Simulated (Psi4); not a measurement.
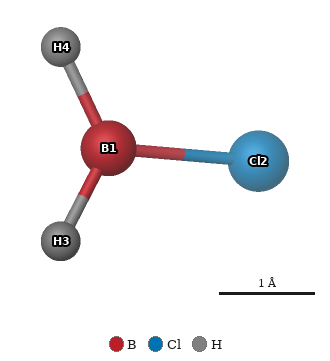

**Figure 1.** The input geometry (ball-and-stick view, seen at a tilt; atoms are numbered from 1 in the order of the input). Bond lengths as drawn: B–Cl 1.75 Å and B–H 1.18 Å.

# Frequency calculation of BH$_{2}$Cl (part 1 of 2)

System: BH$_{2}$Cl.
Method: HF/cc-pVQZ, RHF (Psi4 1.11).

The run did not end well. The geometry was optimised with hf/cc-pVQZ.

**Input file (calc.in)**
```
memory 1.6 GB

molecule {
  0 1
  B     -0.128342     0.024949    -0.081519
  Cl     1.369241    -0.396485     0.723468
  H     -1.111158    -0.549619     0.229368
  H     -0.101606     0.868563    -0.906325
  units angstrom
  symmetry c1
}

set globals {
  puream                     true
  scf_type                   df
  rotational_symmetry_number 2
}

frequency("hf/cc-pVQZ")
```

Command:
```bash
psi4 -i calc.in -o calc.out -n 1
```

**Log**
```
Psi4 1.11 release

gradient() will perform analytic gradient computation.

   => Loading Basis Set <=

    Name: CC-PVQZ
    Role: ORBITAL
    Keyword: BASIS

         ---------------------------------------------------------
                                   SCF
                              RHF Reference
                        1 Threads,   1525 MiB Core
         ---------------------------------------------------------

  ==> Geometry <==

    Molecular point group: c1
    Full point group: C1

    Geometry (in Angstrom), charge = 0, multiplicity = 1:

       Center              X                  Y                   Z               Mass
    ------------   -----------------  -----------------  -----------------  -----------------
         B           -1.071079790860     0.301412051644    -0.575731171819    11.009305360000
         CL           0.426503209140    -0.120021948356     0.229255828181    34.968852682000
         H           -2.053895790860    -0.273155948356    -0.264844171819     1.007825032230
         H           -1.044343790860     1.145026051644    -1.400537171819     1.007825032230

  Running in c1 symmetry.

  Rotational constants: A =      7.74344  B =      0.51711  C =      0.48474 [cm^-1]
  Rotational constants: A = 232142.56663  B =  15502.51587  C =  14532.06253 [MHz]
  Nuclear repulsion =   37.517875131596902

  Charge       = 0
  Multiplicity = 1
  Electrons    = 24
  Nalpha       = 12
  Nbeta        = 12

  ==> Algorithm <==

  SCF Algorithm Type is DF.
  DIIS enabled.
  MOM disabled.
  Fractional occupation disabled.
  Guess Type is SAD.
  Energy threshold   = 1.00e-08
  Density threshold  = 1.00e-08
  Integral threshold = 1.00e-12

  ==> Primary Basis <==

  Basis Set: CC-PVQZ
    Blend: CC-PVQZ
    Number of shells: 52
    Number of basis functions: 174
    Number of Cartesian functions: 214
    Spherical Harmonics?: true
    Max angular momentum: 4

   => Loading Basis Set <=

    Name: (CC-PVQZ AUX)
    Role: JKFIT
    Keyword: DF_BASIS_SCF

  ==> Integral Setup <==

  DFHelper Memory: AOs need 0.089 GiB; user supplied 1.118 GiB.
  SCF_SUBTYPE=INCORE selected. In-core MEM_DF algorithm will be used.
  Using in-core AOs.

  ==> MemDFJK: Density-Fitted J/K Matrices <==

    J tasked:                   Yes
    K tasked:                   Yes
    wK tasked:                   No
    Memory [MiB]:              1144
    Algorithm:                 Core
    Schwarz Cutoff:           1E-12
    Mask sparsity (%):       0.1057
    Fitting Condition:        1E-10

   => Auxiliary Basis Set <=

  Basis Set: (CC-PVQZ AUX)
    Blend: CC-PVQZ-JKFIT
    Number of shells: 94
    Number of basis functions: 356
    Number of Cartesian functions: 465
    Spherical Harmonics?: true
    Max angular momentum: 5

  Minimum eigenvalue in the overlap matrix is 2.1142475761E-04.
  Reciprocal condition number of the overlap matrix is 3.2673926596E-05.
    Using symmetric orthogonalization.

  ==> Pre-Iterations <==

  SCF Guess: Superposition of Atomic Densities via on-the-fly atomic UHF (no occupation information).

   -------------------------
    Irrep   Nso     Nmo
   -------------------------
     A        174     174
   -------------------------
    Total     174     174
   -------------------------

  ==> Iterations <==

                           Total Energy        Delta E     RMS |[F,P]|

   @DF-RHF iter SAD:  -484.83078496587035   -4.84831e+02   0.00000e+00
   @DF-RHF iter   1:  -485.39051239324976   -5.59727e-01   7.96919e-04 ADIIS/DIIS
   @DF-RHF iter   2:  -485.40203365607130   -1.15213e-02   2.04717e-04 ADIIS/DIIS
   @DF-RHF iter   3:  -485.40325779125982   -1.22414e-03   7.47688e-05 DIIS
   @DF-RHF iter   4:  -485.40351029442849   -2.52503e-04   1.98046e-05 DIIS
   @DF-RHF iter   5:  -485.40353298586666   -2.26914e-05   7.46142e-06 DIIS
   @DF-RHF iter   6:  -485.40353569542134   -2.70955e-06   2.17646e-06 DIIS
   @DF-RHF iter   7:  -485.40353591966027   -2.24239e-07   5.43949e-07 DIIS
   @DF-RHF iter   8:  -485.40353593309737   -1.34371e-08   9.87553e-08 DIIS
   @DF-RHF iter   9:  -485.40353593352455   -4.27178e-10   1.91359e-08 DIIS
   @DF-RHF iter  10:  -485.40353593354513   -2.05773e-11   3.42160e-09 DIIS
  Energy and wave function converged.

  ==> Post-Iterations <==

    Orbital Energies [Eh]
    ---------------------

    Doubly Occupied:

       1A   -104.837792     2A    -10.565192     3A     -8.031972
       4A     -8.031128     5A     -8.030678     6A     -7.665334
       7A     -1.114253     8A     -0.709349     9A     -0.566928
      10A     -0.542211    11A     -0.485854    12A     -0.441214

    Virtual:

      13A      0.060198    14A      0.138350    15A      0.175662
      16A      0.175972    17A      0.200519    18A      0.237793
      19A      0.251882    20A      0.267859    21A      0.324043
      22A      0.341990    23A      0.347650    24A      0.384653
      25A      0.408104    26A      0.441929    27A      0.512937
      28A      0.516889    29A      0.565632    30A      0.597897
      31A      0.627922    32A      0.648537    33A      0.725775
      34A      0.738885    35A      0.740809    36A      0.794866
      37A      0.820418    38A      0.852794    39A      0.903824
      40A      0.915980    41A      0.990140    42A      0.995283
      43A      1.089947    44A      1.147231    45A      1.235913
      46A      1.238634    47A      1.275544    48A      1.278089
      49A      1.327916    50A      1.336122    51A      1.374071
      52A      1.398237    53A      1.481628    54A      1.489809
      55A      1.510874    56A      1.560947    57A      1.602668
      58A      1.621839    59A      1.627778    60A      1.650784
      61A      1.676280    62A      1.738755    63A      1.787221
      64A      1.790416    65A      1.794005    66A      1.827817
      67A      1.852581    68A      1.867538    69A      1.977744
      70A      2.085625    71A      2.143709    72A      2.294463
      73A      2.324331    74A      2.377314    75A      2.457669
      76A      2.470924    77A      2.571124    78A      2.623491
      79A      2.734312    80A      2.752445    81A      2.763066
      82A      2.800558    83A      2.800848    84A      2.897810
      85A      2.939739    86A      2.976296    87A      3.069484
      88A      3.173365    89A      3.281149    90A      3.366581
      91A      3.464199    92A      3.480782    93A      3.554376
      94A      3.588149    95A      3.641366    96A      3.653157
      97A      3.678849    98A      3.761720    99A      3.842213
     100A      3.850032   101A      3.910130   102A      3.925023
     103A      3.937822   104A      3.939805   105A      4.008048
     106A      4.030352   107A      4.080034   108A      4.114152
     109A      4.116514   110A      4.132501   111A      4.165098
     112A      4.186380   113A      4.200328   114A      4.257193
     115A      4.328587   116A      4.341461   117A      4.343822
     118A      4.367364   119A      4.403963   120A      4.438524
     121A      4.489395   122A      4.733229   123A      4.735715
     124A      4.760679   125A      4.782030   126A      4.797334
     127A      4.859376   128A      4.920583   129A      4.923187
     130A      5.027531   131A      5.143195   132A      5.301922
     133A      5.401613   134A      5.454098   135A      5.661547
     136A      6.011143   137A      6.091436   138A      6.254647
     139A      6.275733   140A      6.290362   141A      6.334797
     142A      6.416775   143A      6.454307   144A      6.890633
     145A      7.091657   146A      7.157717   147A      7.339615
     148A      7.468002   149A      7.530767   150A      7.555023
     151A      7.642175   152A      7.761991   153A      7.861028
     154A      7.942582   155A      8.154212   156A      8.208654
     157A      8.429066   158A      8.582456   159A      8.622854
     160A      8.710367   161A      8.829326   162A      8.955212
     163A      9.110867   164A      9.135182   165A      9.222649
     166A      9.358224   167A      9.383589   168A      9.506772
     169A      9.747840   170A     10.002296   171A     10.093487
     172A     11.315681   173A     18.133720   174A     24.134720

    Final Occupation by Irrep:
              A
    DOCC [    12 ]
    NA   [    12 ]
    NB   [    12 ]

  @DF-RHF Final Energy:  -485.40353593354513

   => Energetics <=

    Nuclear Repulsion Energy =             37.5178751315969023
    One-Electron Energy =                -743.7990131329746646
    Two-Electron Energy =                 220.8776020678325835
    Total Energy =                       -485.4035359335451290

Computation Completed

Properties will be evaluated at   0.000000,   0.000000,   0.000000 [a0]

Properties computed using the SCF density matrix

 Multipole Moments:

 ------------------------------------------------------------------------------------
     Multipole            Electronic (a.u.)      Nuclear  (a.u.)        Total (a.u.)
 ------------------------------------------------------------------------------------

 L = 1.  Multiply by 2.5417464519 to convert [e a0] to [Debye]
 Dipole X            :          1.9319637           -2.2734992           -0.3415355
 Dipole Y            :         -0.5436680            0.6397805            0.0961124
 Dipole Z            :          1.0384804           -1.2220634           -0.1835830
 Magnitude           :                                                    0.3994832

 ------------------------------------------------------------------------------------

	total time  =          3 seconds =       0.05 minutes

         ------------------------------------------------------------
                                   SCF GRAD
         ------------------------------------------------------------

  ==> Geometry <==

    Molecular point group: c1
    Full point group: C1

    Geometry (in Angstrom), charge = 0, multiplicity = 1:

       Center              X                  Y                   Z               Mass
    ------------   -----------------  -----------------  -----------------  -----------------
         B           -1.071079790860     0.301412051644    -0.575731171819    11.009305360000
         CL           0.426503209140    -0.120021948356     0.229255828181    34.968852682000
         H           -2.053895790860    -0.273155948356    -0.264844171819     1.007825032230
         H           -1.044343790860     1.145026051644    -1.400537171819     1.007825032230

  Nuclear repulsion =   37.517875131596902

  ==> Basis Set <==

  Basis Set: CC-PVQZ
    Blend: CC-PVQZ
    Number of shells: 52
    Number of basis functions: 174
    Number of Cartesian functions: 214
    Spherical Harmonics?: true
    Max angular momentum: 4

  ==> DFJKGrad: Density-Fitted SCF Gradients <==

    Gradient:                    1
    J tasked:                  Yes
    K tasked:                  Yes
    wK tasked:                  No
    Integrals threads:           1
    Memory [MiB]:             1144
    Schwarz Cutoff:          1E-12
    Fitting Condition:       1E-10

   => Auxiliary Basis Set <=

  Basis Set: (CC-PVQZ AUX)
    Blend: CC-PVQZ-JKFIT
    Number of shells: 94
    Number of basis functions: 356
    Number of Cartesian functions: 465
    Spherical Harmonics?: true
    Max angular momentum: 5
```

Run time: the Psi4 run behind this (4 atoms in its input) lasted 9.6 s of wall time on one thread of Intel Xeon Platinum 8259CL (Skylake/Cascade Lake). The host was shared with other jobs, which can slow a run.
